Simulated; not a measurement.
# Molecular dynamics, with input and output: HfH₂BrCl₃ (part 1 of 3)

- system: HfH₂BrCl₃
- method: RKS PBE-D4/def2-SVP

It belongs to a series of runs on one base structure; here: dynamics from the highest image of the converged band. Figures and captions count atoms from 1; the log counts them from 0 in places.

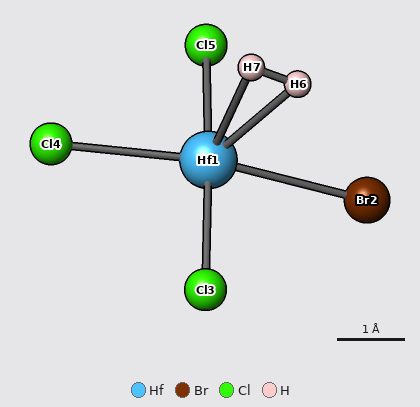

Fig. 1: The structure as given in the input (ball-and-stick view, seen at a tilt; atoms are numbered from 1 in the order of the input). Sticks mark near contacts. Bond lengths as drawn: Br–Hf 2.55 Å, Cl–Hf 2.39 Å, H–H 0.79 Å and H–Hf 2.22 to 2.25 Å.

Summary:

```tsv
quantity	value
outcome	finished
mean temperature over the second half	44 K
trajectory	200 steps, 100 fs
ensemble	nve
temperature in the input	100.0 K
time step	0.5 fs
potential energy (last step)	−108914.4226 eV
mean-field energy (last step)	−108914.1589 eV
largest force (length of the vector) (last step)	0.443 eV/Å
hardware	4 threads of Arm Neoverse N1, 16 GiB of memory available, shared host
wall time	10 min (CPU time 40 min)
peak memory	0.24 GiB
```

So short a trajectory is not equilibrated.

Input file:
```yaml
crystal:
  periodic: [false, false, false]
  atoms:
    - { symbol: Hf, position_ang: [-0.290271, 0.091971, -0.410318] }
    - { symbol: Br, position_ang: [2.043912, 0.220271, -1.431587] }
    - { symbol: Cl, position_ang: [-0.413196, -2.206675, -1.048274] }
    - { symbol: Cl, position_ang: [-2.629095, 0.075128, 0.057116] }
    - { symbol: Cl, position_ang: [-0.259627, 2.461572, -0.110576] }
    - { symbol: H, position_ang: [1.112622, -0.291161, 1.266112] }
    - { symbol: H, position_ang: [0.435556, -0.351107, 1.677527] }
basis:
  gaussian: { orbitals: def2-SVP }
hamiltonian:
  xc: pbe
  dispersion: d4
md:
  timestep: 0.5
  n_steps: 200
  ensemble: nve
  temperature: 100.0
  initial_velocities: maxwell_boltzmann
  seed: 7520
```

Run as:
```bash
dft run input.yaml --threads 4 --pin off --max-ram 5120MiB --backend cpu --events-out ev --progress --plain --runs-dir out
```

Output:
```
Engine: dft, aarch64-unknown-linux-gnu
Functional definition: PBE
  parameter kappa = 0.804
  parameter beta = 0.06672455060314922
  exchange = pbe_x(kappa = kappa, mu = beta*pi^2/3)
  correlation = pbe_c(beta = beta)
1360 factors; their error is unknown
mean field evaluation 1: about -108912.7531 eV, gradient 2.4e1 eV
mean field evaluation 2: about -108899.8234 eV, gradient 7.5e1 eV
mean field evaluation 4: about -108914.2575 eV, gradient 4.6e0 eV
mean field evaluation 8: about -108914.3249 eV, gradient 1.3e-1 eV
mean field evaluation 16: about -108914.1842 eV, gradient 3.2e-4 eV
mean field -108914.18417823 eV, -4002.5224438644 hartree, gradient 4.9e-5 eV, S^2 0.000000; 0 other end points of the search recorded, 0 dependent functions left out
the calculation of the forces begins
reference -108914.18425332 eV, -4002.5224466241 hartree; 50, 50 occupied and 78, 78 virtual orbitals, 1360 factors
md step     0: t =     0.00 fs  T =   100.0 K  F+E_penalty+E_count = -108914.44500494 eV  E_kin = 0.064630 eV  conserved = -108914.38037494 eV  (29 SCF iters)
these checks for a lower state are left out or cut short: starts, cluster_reference, orbital_swaps, neighbouring_geometries, increment
1360 factors; their error is unknown
mean field -108914.18281570 eV, -4002.5223937923 hartree, gradient 1.1e-5 eV, S^2 0.000000; 0 other end points of the search recorded, 0 dependent functions left out
the calculation of the forces begins
reference -108914.18289078 eV, -4002.5223965513 hartree; 50, 50 occupied and 78, 78 virtual orbitals, 1360 factors
md step     1: t =     0.50 fs  T =    98.0 K  F+E_penalty+E_count = -108914.44369183 eV  E_kin = 0.063348 eV  conserved = -108914.38034351 eV  (33 SCF iters)
[... from here on the SCF iterations and repeated set-up lines of each step are left out, up to the last step ...]
md step     2: t =     1.00 fs  T =    92.9 K  F+E_penalty+E_count = -108914.44027898 eV  E_kin = 0.060044 eV  conserved = -108914.38023488 eV  (33 SCF iters)
md step     3: t =     1.50 fs  T =    87.2 K  F+E_penalty+E_count = -108914.43647125 eV  E_kin = 0.056365 eV  conserved = -108914.38010609 eV  (33 SCF iters)
md step     4: t =     2.00 fs  T =    83.9 K  F+E_penalty+E_count = -108914.43424739 eV  E_kin = 0.054208 eV  conserved = -108914.38003912 eV  (33 SCF iters)
md step     5: t =     2.50 fs  T =    84.4 K  F+E_penalty+E_count = -108914.43463465 eV  E_kin = 0.054556 eV  conserved = -108914.38007843 eV  (33 SCF iters)
md step     6: t =     3.00 fs  T =    87.9 K  F+E_penalty+E_count = -108914.43703467 eV  E_kin = 0.056838 eV  conserved = -108914.38019691 eV  (33 SCF iters)
md step     7: t =     3.50 fs  T =    91.8 K  F+E_penalty+E_count = -108914.43963295 eV  E_kin = 0.059316 eV  conserved = -108914.38031651 eV  (33 SCF iters)
md step     8: t =     4.00 fs  T =    93.1 K  F+E_penalty+E_count = -108914.44056533 eV  E_kin = 0.060196 eV  conserved = -108914.38036917 eV  (33 SCF iters)
md step     9: t =     4.50 fs  T =    90.7 K  F+E_penalty+E_count = -108914.43896452 eV  E_kin = 0.058628 eV  conserved = -108914.38033646 eV  (33 SCF iters)
md step    10: t =     5.00 fs  T =    85.2 K  F+E_penalty+E_count = -108914.43528032 eV  E_kin = 0.055035 eV  conserved = -108914.38024540 eV  (32 SCF iters)
md step    11: t =     5.50 fs  T =    78.5 K  F+E_penalty+E_count = -108914.43088857 eV  E_kin = 0.050745 eV  conserved = -108914.38014340 eV  (32 SCF iters)
md step    12: t =     6.00 fs  T =    73.2 K  F+E_penalty+E_count = -108914.42736636 eV  E_kin = 0.047294 eV  conserved = -108914.38007270 eV  (33 SCF iters)
md step    13: t =     6.50 fs  T =    70.8 K  F+E_penalty+E_count = -108914.42581891 eV  E_kin = 0.045760 eV  conserved = -108914.38005852 eV  (33 SCF iters)
md step    14: t =     7.00 fs  T =    71.7 K  F+E_penalty+E_count = -108914.42646912 eV  E_kin = 0.046364 eV  conserved = -108914.38010538 eV  (33 SCF iters)
md step    15: t =     7.50 fs  T =    74.9 K  F+E_penalty+E_count = -108914.42858321 eV  E_kin = 0.048386 eV  conserved = -108914.38019689 eV  (33 SCF iters)
md step    16: t =     8.00 fs  T =    78.0 K  F+E_penalty+E_count = -108914.43073971 eV  E_kin = 0.050442 eV  conserved = -108914.38029735 eV  (33 SCF iters)
md step    17: t =     8.50 fs  T =    79.0 K  F+E_penalty+E_count = -108914.43140412 eV  E_kin = 0.051045 eV  conserved = -108914.38035952 eV  (50 SCF iters)
md step    18: t =     9.00 fs  T =    76.3 K  F+E_penalty+E_count = -108914.42966681 eV  E_kin = 0.049323 eV  conserved = -108914.38034392 eV  (33 SCF iters)
md step    19: t =     9.50 fs  T =    70.5 K  F+E_penalty+E_count = -108914.42583154 eV  E_kin = 0.045585 eV  conserved = -108914.38024684 eV  (33 SCF iters)
md step    20: t =    10.00 fs  T =    63.9 K  F+E_penalty+E_count = -108914.42143702 eV  E_kin = 0.041320 eV  conserved = -108914.38011666 eV  (32 SCF iters)
md step    21: t =    10.50 fs  T =    59.5 K  F+E_penalty+E_count = -108914.41849098 eV  E_kin = 0.038457 eV  conserved = -108914.38003434 eV  (33 SCF iters)
md step    22: t =    11.00 fs  T =    59.1 K  F+E_penalty+E_count = -108914.41824931 eV  E_kin = 0.038193 eV  conserved = -108914.38005595 eV  (33 SCF iters)
md step    23: t =    11.50 fs  T =    62.2 K  F+E_penalty+E_count = -108914.42038282 eV  E_kin = 0.040216 eV  conserved = -108914.38016700 eV  (34 SCF iters)
md step    24: t =    12.00 fs  T =    66.4 K  F+E_penalty+E_count = -108914.42319250 eV  E_kin = 0.042898 eV  conserved = -108914.38029459 eV  (33 SCF iters)
md step    25: t =    12.50 fs  T =    68.6 K  F+E_penalty+E_count = -108914.42469754 eV  E_kin = 0.044332 eV  conserved = -108914.38036518 eV  (33 SCF iters)
md step    26: t =    13.00 fs  T =    67.2 K  F+E_penalty+E_count = -108914.42376205 eV  E_kin = 0.043412 eV  conserved = -108914.38034960 eV  (32 SCF iters)
md step    27: t =    13.50 fs  T =    62.4 K  F+E_penalty+E_count = -108914.42056783 eV  E_kin = 0.040299 eV  conserved = -108914.38026835 eV  (33 SCF iters)
md step    28: t =    14.00 fs  T =    56.0 K  F+E_penalty+E_count = -108914.41633521 eV  E_kin = 0.036169 eV  conserved = -108914.38016633 eV  (34 SCF iters)
md step    29: t =    14.50 fs  T =    50.4 K  F+E_penalty+E_count = -108914.41263902 eV  E_kin = 0.032552 eV  conserved = -108914.38008737 eV  (34 SCF iters)
md step    30: t =    15.00 fs  T =    47.4 K  F+E_penalty+E_count = -108914.41071459 eV  E_kin = 0.030655 eV  conserved = -108914.38005994 eV  (34 SCF iters)
md step    31: t =    15.50 fs  T =    47.8 K  F+E_penalty+E_count = -108914.41099427 eV  E_kin = 0.030902 eV  conserved = -108914.38009259 eV  (33 SCF iters)
md step    32: t =    16.00 fs  T =    50.7 K  F+E_penalty+E_count = -108914.41296260 eV  E_kin = 0.032788 eV  conserved = -108914.38017444 eV  (33 SCF iters)
md step    33: t =    16.50 fs  T =    54.3 K  F+E_penalty+E_count = -108914.41533921 eV  E_kin = 0.035064 eV  conserved = -108914.38027517 eV  (33 SCF iters)
md step    34: t =    17.00 fs  T =    56.0 K  F+E_penalty+E_count = -108914.41656807 eV  E_kin = 0.036217 eV  conserved = -108914.38035098 eV  (33 SCF iters)
md step    35: t =    17.50 fs  T =    54.4 K  F+E_penalty+E_count = -108914.41550893 eV  E_kin = 0.035149 eV  conserved = -108914.38035944 eV  (33 SCF iters)
md step    36: t =    18.00 fs  T =    49.2 K  F+E_penalty+E_count = -108914.41208191 eV  E_kin = 0.031797 eV  conserved = -108914.38028468 eV  (32 SCF iters)
md step    37: t =    18.50 fs  T =    42.3 K  F+E_penalty+E_count = -108914.40748073 eV  E_kin = 0.027322 eV  conserved = -108914.38015877 eV  (33 SCF iters)
md step    38: t =    19.00 fs  T =    36.5 K  F+E_penalty+E_count = -108914.40365385 eV  E_kin = 0.023599 eV  conserved = -108914.38005451 eV  (34 SCF iters)
md step    39: t =    19.50 fs  T =    34.3 K  F+E_penalty+E_count = -108914.40219472 eV  E_kin = 0.022155 eV  conserved = -108914.38003925 eV  (34 SCF iters)
md step    40: t =    20.00 fs  T =    35.9 K  F+E_penalty+E_count = -108914.40333708 eV  E_kin = 0.023215 eV  conserved = -108914.38012192 eV  (34 SCF iters)
md step    41: t =    20.50 fs  T =    39.6 K  F+E_penalty+E_count = -108914.40582019 eV  E_kin = 0.025574 eV  conserved = -108914.38024616 eV  (34 SCF iters)
md step    42: t =    21.00 fs  T =    42.4 K  F+E_penalty+E_count = -108914.40772771 eV  E_kin = 0.027392 eV  conserved = -108914.38033576 eV  (34 SCF iters)
md step    43: t =    21.50 fs  T =    42.2 K  F+E_penalty+E_count = -108914.40764157 eV  E_kin = 0.027295 eV  conserved = -108914.38034647 eV  (34 SCF iters)
md step    44: t =    22.00 fs  T =    38.8 K  F+E_penalty+E_count = -108914.40533603 eV  E_kin = 0.025052 eV  conserved = -108914.38028417 eV  (34 SCF iters)
md step    45: t =    22.50 fs  T =    33.3 K  F+E_penalty+E_count = -108914.40172590 eV  E_kin = 0.021539 eV  conserved = -108914.38018685 eV  (34 SCF iters)
md step    46: t =    23.00 fs  T =    28.2 K  F+E_penalty+E_count = -108914.39829918 eV  E_kin = 0.018200 eV  conserved = -108914.38009890 eV  (34 SCF iters)
md step    47: t =    23.50 fs  T =    25.3 K  F+E_penalty+E_count = -108914.39642268 eV  E_kin = 0.016369 eV  conserved = -108914.38005358 eV  (51 SCF iters)
md step    48: t =    24.00 fs  T =    25.9 K  F+E_penalty+E_count = -108914.39680644 eV  E_kin = 0.016740 eV  conserved = -108914.38006612 eV  (34 SCF iters)
md step    49: t =    24.50 fs  T =    29.6 K  F+E_penalty+E_count = -108914.39925370 eV  E_kin = 0.019121 eV  conserved = -108914.38013248 eV  (33 SCF iters)
md step    50: t =    25.00 fs  T =    34.8 K  F+E_penalty+E_count = -108914.40272736 eV  E_kin = 0.022498 eV  conserved = -108914.38022965 eV  (34 SCF iters)
md step    51: t =    25.50 fs  T =    39.3 K  F+E_penalty+E_count = -108914.40572632 eV  E_kin = 0.025408 eV  conserved = -108914.38031844 eV  (33 SCF iters)
md step    52: t =    26.00 fs  T =    41.1 K  F+E_penalty+E_count = -108914.40691016 eV  E_kin = 0.026556 eV  conserved = -108914.38035400 eV  (33 SCF iters)
md step    53: t =    26.50 fs  T =    39.4 K  F+E_penalty+E_count = -108914.40578666 eV  E_kin = 0.025478 eV  conserved = -108914.38030887 eV  (33 SCF iters)
md step    54: t =    27.00 fs  T =    35.5 K  F+E_penalty+E_count = -108914.40311219 eV  E_kin = 0.022915 eV  conserved = -108914.38019681 eV  (33 SCF iters)
md step    55: t =    27.50 fs  T =    31.8 K  F+E_penalty+E_count = -108914.40064302 eV  E_kin = 0.020564 eV  conserved = -108914.38007944 eV  (32 SCF iters)
md step    56: t =    28.00 fs  T =    31.2 K  F+E_penalty+E_count = -108914.40018263 eV  E_kin = 0.020150 eV  conserved = -108914.38003233 eV  (33 SCF iters)
md step    57: t =    28.50 fs  T =    34.6 K  F+E_penalty+E_count = -108914.40244815 eV  E_kin = 0.022360 eV  conserved = -108914.38008853 eV  (34 SCF iters)
md step    58: t =    29.00 fs  T =    40.8 K  F+E_penalty+E_count = -108914.40658117 eV  E_kin = 0.026370 eV  conserved = -108914.38021100 eV  (34 SCF iters)
md step    59: t =    29.50 fs  T =    47.0 K  F+E_penalty+E_count = -108914.41069743 eV  E_kin = 0.030374 eV  conserved = -108914.38032319 eV  (33 SCF iters)
md step    60: t =    30.00 fs  T =    50.6 K  F+E_penalty+E_count = -108914.41303798 eV  E_kin = 0.032673 eV  conserved = -108914.38036538 eV  (33 SCF iters)
md step    61: t =    30.50 fs  T =    50.4 K  F+E_penalty+E_count = -108914.41289453 eV  E_kin = 0.032568 eV  conserved = -108914.38032655 eV  (33 SCF iters)
md step    62: t =    31.00 fs  T =    47.3 K  F+E_penalty+E_count = -108914.41081552 eV  E_kin = 0.030579 eV  conserved = -108914.38023610 eV  (33 SCF iters)
md step    63: t =    31.50 fs  T =    43.4 K  F+E_penalty+E_count = -108914.40817464 eV  E_kin = 0.028036 eV  conserved = -108914.38013894 eV  (34 SCF iters)
md step    64: t =    32.00 fs  T =    40.8 K  F+E_penalty+E_count = -108914.40647428 eV  E_kin = 0.026400 eV  conserved = -108914.38007453 eV  (34 SCF iters)
md step    65: t =    32.50 fs  T =    41.2 K  F+E_penalty+E_count = -108914.40672266 eV  E_kin = 0.026658 eV  conserved = -108914.38006498 eV  (32 SCF iters)
md step    66: t =    33.00 fs  T =    44.8 K  F+E_penalty+E_count = -108914.40906957 eV  E_kin = 0.028956 eV  conserved = -108914.38011346 eV  (32 SCF iters)
md step    67: t =    33.50 fs  T =    50.4 K  F+E_penalty+E_count = -108914.41275404 eV  E_kin = 0.032550 eV  conserved = -108914.38020375 eV  (32 SCF iters)
md step    68: t =    34.00 fs  T =    55.8 K  F+E_penalty+E_count = -108914.41637149 eV  E_kin = 0.036070 eV  conserved = -108914.38030151 eV  (32 SCF iters)
md step    69: t =    34.50 fs  T =    58.9 K  F+E_penalty+E_count = -108914.41842721 eV  E_kin = 0.038066 eV  conserved = -108914.38036156 eV  (32 SCF iters)
md step    70: t =    35.00 fs  T =    58.3 K  F+E_penalty+E_count = -108914.41804297 eV  E_kin = 0.037697 eV  conserved = -108914.38034597 eV  (33 SCF iters)
md step    71: t =    35.50 fs  T =    54.6 K  F+E_penalty+E_count = -108914.41552174 eV  E_kin = 0.035271 eV  conserved = -108914.38025085 eV  (33 SCF iters)
md step    72: t =    36.00 fs  T =    49.9 K  F+E_penalty+E_count = -108914.41237211 eV  E_kin = 0.032250 eV  conserved = -108914.38012257 eV  (32 SCF iters)
md step    73: t =    36.50 fs  T =    47.2 K  F+E_penalty+E_count = -108914.41057642 eV  E_kin = 0.030538 eV  conserved = -108914.38003883 eV  (33 SCF iters)
md step    74: t =    37.00 fs  T =    48.5 K  F+E_penalty+E_count = -108914.41141327 eV  E_kin = 0.031358 eV  conserved = -108914.38005535 eV  (32 SCF iters)
md step    75: t =    37.50 fs  T =    53.3 K  F+E_penalty+E_count = -108914.41463148 eV  E_kin = 0.034471 eV  conserved = -108914.38016016 eV  (33 SCF iters)
md step    76: t =    38.00 fs  T =    59.3 K  F+E_penalty+E_count = -108914.41862518 eV  E_kin = 0.038341 eV  conserved = -108914.38028414 eV  (33 SCF iters)
md step    77: t =    38.50 fs  T =    63.6 K  F+E_penalty+E_count = -108914.42146519 eV  E_kin = 0.041110 eV  conserved = -108914.38035513 eV  (33 SCF iters)
md step    78: t =    39.00 fs  T =    64.5 K  F+E_penalty+E_count = -108914.42200118 eV  E_kin = 0.041658 eV  conserved = -108914.38034330 eV  (51 SCF iters)
md step    79: t =    39.50 fs  T =    62.0 K  F+E_penalty+E_count = -108914.42034955 eV  E_kin = 0.040083 eV  conserved = -108914.38026618 eV  (33 SCF iters)
md step    80: t =    40.00 fs  T =    58.0 K  F+E_penalty+E_count = -108914.41765494 eV  E_kin = 0.037488 eV  conserved = -108914.38016709 eV  (33 SCF iters)
md step    81: t =    40.50 fs  T =    54.7 K  F+E_penalty+E_count = -108914.41543858 eV  E_kin = 0.035350 eV  conserved = -108914.38008843 eV  (33 SCF iters)
md step    82: t =    41.00 fs  T =    53.9 K  F+E_penalty+E_count = -108914.41492348 eV  E_kin = 0.034864 eV  conserved = -108914.38005908 eV  (33 SCF iters)
md step    83: t =    41.50 fs  T =    56.4 K  F+E_penalty+E_count = -108914.41656993 eV  E_kin = 0.036481 eV  conserved = -108914.38008847 eV  (33 SCF iters)
md step    84: t =    42.00 fs  T =    61.5 K  F+E_penalty+E_count = -108914.41991717 eV  E_kin = 0.039750 eV  conserved = -108914.38016688 eV  (33 SCF iters)
md step    85: t =    42.50 fs  T =    67.3 K  F+E_penalty+E_count = -108914.42374252 eV  E_kin = 0.043477 eV  conserved = -108914.38026562 eV  (33 SCF iters)
md step    86: t =    43.00 fs  T =    71.5 K  F+E_penalty+E_count = -108914.42652172 eV  E_kin = 0.046179 eV  conserved = -108914.38034312 eV  (33 SCF iters)
md step    87: t =    43.50 fs  T =    72.3 K  F+E_penalty+E_count = -108914.42709282 eV  E_kin = 0.046736 eV  conserved = -108914.38035713 eV  (33 SCF iters)
md step    88: t =    44.00 fs  T =    69.6 K  F+E_penalty+E_count = -108914.42529552 eV  E_kin = 0.045006 eV  conserved = -108914.38028997 eV  (33 SCF iters)
md step    89: t =    44.50 fs  T =    65.0 K  F+E_penalty+E_count = -108914.42221146 eV  E_kin = 0.042042 eV  conserved = -108914.38016973 eV  (32 SCF iters)
md step    90: t =    45.00 fs  T =    61.3 K  F+E_penalty+E_count = -108914.41970219 eV  E_kin = 0.039636 eV  conserved = -108914.38006624 eV  (33 SCF iters)
md step    91: t =    45.50 fs  T =    60.8 K  F+E_penalty+E_count = -108914.41934701 eV  E_kin = 0.039300 eV  conserved = -108914.38004727 eV  (33 SCF iters)
md step    92: t =    46.00 fs  T =    63.9 K  F+E_penalty+E_count = -108914.42143413 eV  E_kin = 0.041308 eV  conserved = -108914.38012614 eV  (33 SCF iters)
md step    93: t =    46.50 fs  T =    68.9 K  F+E_penalty+E_count = -108914.42476422 eV  E_kin = 0.044514 eV  conserved = -108914.38025026 eV  (33 SCF iters)
md step    94: t =    47.00 fs  T =    72.8 K  F+E_penalty+E_count = -108914.42742501 eV  E_kin = 0.047080 eV  conserved = -108914.38034460 eV  (33 SCF iters)
md step    95: t =    47.50 fs  T =    73.6 K  F+E_penalty+E_count = -108914.42792761 eV  E_kin = 0.047565 eV  conserved = -108914.38036275 eV  (33 SCF iters)
md step    96: t =    48.00 fs  T =    70.6 K  F+E_penalty+E_count = -108914.42593678 eV  E_kin = 0.045630 eV  conserved = -108914.38030665 eV  (33 SCF iters)
md step    97: t =    48.50 fs  T =    65.1 K  F+E_penalty+E_count = -108914.42227607 eV  E_kin = 0.042065 eV  conserved = -108914.38021150 eV  (33 SCF iters)
md step    98: t =    49.00 fs  T =    59.2 K  F+E_penalty+E_count = -108914.41840185 eV  E_kin = 0.038281 eV  conserved = -108914.38012109 eV  (33 SCF iters)
md step    99: t =    49.50 fs  T =    55.2 K  F+E_penalty+E_count = -108914.41572186 eV  E_kin = 0.035653 eV  conserved = -108914.38006931 eV  (32 SCF iters)
md step   100: t =    50.00 fs  T =    54.1 K  F+E_penalty+E_count = -108914.41504927 eV  E_kin = 0.034976 eV  conserved = -108914.38007313 eV  (33 SCF iters)
md step   101: t =    50.50 fs  T =    56.0 K  F+E_penalty+E_count = -108914.41632415 eV  E_kin = 0.036193 eV  conserved = -108914.38013108 eV  (33 SCF iters)
md step   102: t =    51.00 fs  T =    59.4 K  F+E_penalty+E_count = -108914.41863765 eV  E_kin = 0.038414 eV  conserved = -108914.38022343 eV  (32 SCF iters)
md step   103: t =    51.50 fs  T =    62.3 K  F+E_penalty+E_count = -108914.42055626 eV  E_kin = 0.040242 eV  conserved = -108914.38031408 eV  (32 SCF iters)
```
